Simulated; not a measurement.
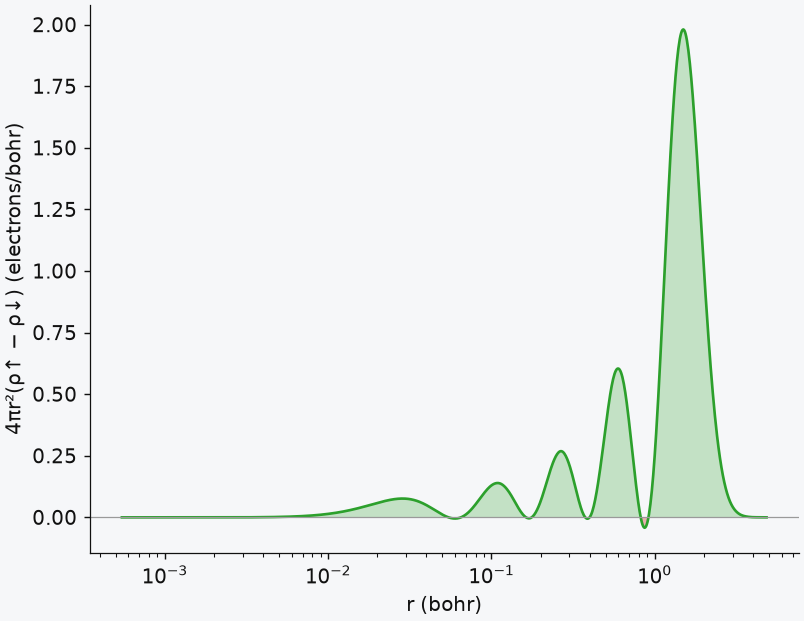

The U⁸⁺ ion; electrons: [Xe] 4f14 5d10 6s2 6p4 (high spin). All numbers are computed, not measured: scalar-relativistic Kohn-Sham, PBEsol, spin-polarised, spherical densities, point nucleus (the in-house radial solver).

The plot shows the radial spin density.

### Describe it and give its main numbers.

The curve integrates to 2 unpaired electrons, held by 6p (+2). Its largest value, 1.98 electrons/bohr, lies near r = 1.5 bohr. Regions of the opposite sign hold 0.0028 electrons in all, from the polarisation of filled shells.

The run behind this needed 0.37 s (wall time) on one thread (processor not recorded).
